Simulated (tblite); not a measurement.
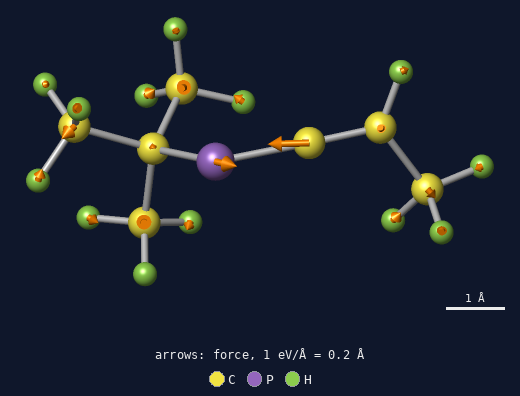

Starting geometry of C$_{7}$H$_{13}$P with the computed forces as orange arrows. Style: ball-and-stick. Shown at a tilt.

Method: GFN2-xTB geometry optimisation, gas phase in tblite 0.8.0. 

What follows when this structure is relaxed?

It isn't relaxed: the largest force vector, on a C atom, is 3.60 eV/Å. The final displacements have little in common with the starting forces (cosine between the two patterns 0.18). The largest move after the best rigid fit is that of an H atom, 1.30 Å. By element the largest moves are H 1.30 Å, C 0.55 Å, P 0.41 Å. Near-neighbour distances that change, for instance: C–H 1.135 → 1.090 Å, C–P 1.873 → 1.918 Å, C–P 1.677 → 1.635 Å, C–C 1.496 → 1.526 Å. Among the angles between lasting bonds that change: C–P–C 113.7° → 99.9°, C–C–H 125.3° → 115.3°, C–C–C 116.8° → 124.4°. Groups turn about C–C by about 45°, C–C by about 40°, C–P by about 30°. The energy falls by 89.9 kJ/mol in 192 geometry steps. Cost: 1.2 s on 1 thread of Arm Neoverse V2, on a shared host.
